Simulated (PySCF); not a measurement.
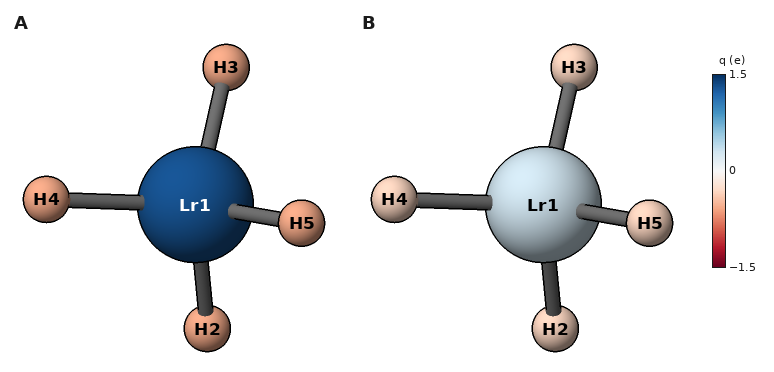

Atomic charges of one calculation by 2 schemes, on one colour scale. State: charge −1, singlet. The computed structure is the end point of a PBE0/RSC97/def2-TZVP with core potentials optimisation. Computed with PBE0/RSC97/def2-TZVP, core potentials on Lr (PySCF 2.14.0).

### The schemes are Mulliken, atomic polar tensor. Which panel shows which?

A atomic polar tensor, B Mulliken.

List the charges (e), one line for each set of equivalent atoms.

```json
{"atom": "Lr1", "atomic polar tensor": "1.29", "Mulliken": "0.30"}
{"atom": "H2, H3, H4…", "atomic polar tensor": "−0.57", "Mulliken": "−0.32"}
```

The search tried a few shapes and spins; others may lie lower.

Run time: the PySCF run behind this (5 atoms in its input) needed 32 s of wall time on 4 threads (processor not recorded).
